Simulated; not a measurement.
# 97GeO₂–3Na₂O (mol %) glass: distribution of bond angles

A 97GeO₂–3Na₂O (mol %) glass at 3.92 g/cm³. 93 atoms were melted at 4000 K with the pair potential of Pedone and co-workers (2006) and cooled to 300 K at 60 K/ps. After that cell and atoms were relaxed with PBE, which took the density from 3.67 to 3.92 g/cm³.

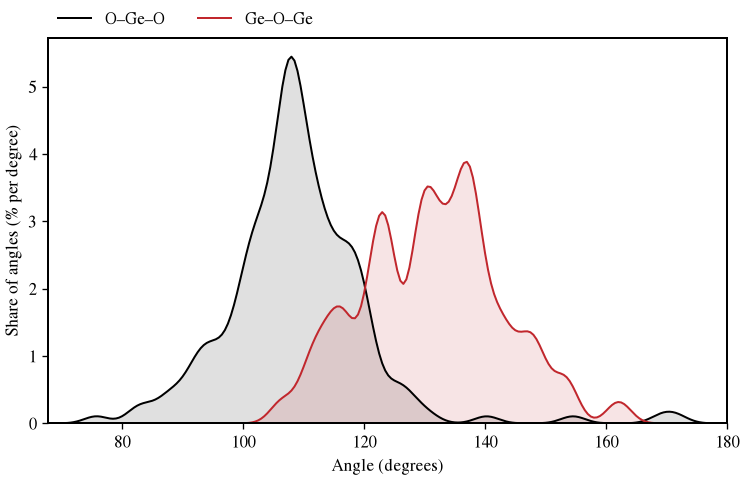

The O–Ge–O angles average 108.9° with a standard deviation of 11.9°; 27 of the 30 Ge atoms have four neighbours and 3 five, counted to 2.4 Å. The Ge–O–Ge angles average 131.3° with a standard deviation of 11.6°. The curves are smoothed by 2°.

Unless a measurement is named, the values are calculated.

Cost of the run (cell relaxation, PBE, Na2Ge30O61, 93 atoms, k-mesh 1×1×1, cutoff 420 eV): 9.3 min of wall time on 4 threads of Arm Neoverse V2, shared host.
